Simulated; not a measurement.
# BO: electron bands

A single layer of BO with a hexagonal cell, 2.9 Å from its lowest to its highest nuclei, a = 2.442 Å in the plane. The plot shows bands taken from a PBE calculation by the program (a plane-wave cutoff of 420 eV and 9 × 9 × 1 k-points). Dots are the computed points. Zero is the top of the valence band.

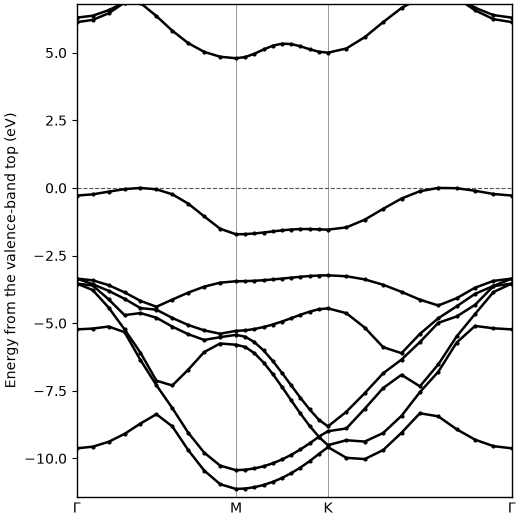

Along this path the valence-band top lies between Γ and K (about 40 % of the way from Γ) and the conduction-band bottom at M. That makes an indirect gap of 4.79 eV. Vertical transitions start at 5.93 eV, between M and Γ (about 30 % of the way from M). Another maximum, between Γ and M (about 40 % of the way from Γ), lies only 1 meV lower. The uppermost valence band stands alone and spans 1.7 eV. A gap of 1.5 eV parts them from the next set. Gaps from PBE tend to fall short of measured ones, often by a third or more.

Cost of the run (SCF and bands, PBE, BO, 4 atoms, k-mesh 9×9×1, cutoff 420 eV): 2 s of wall time on 4 threads of Arm Neoverse V2, shared host.
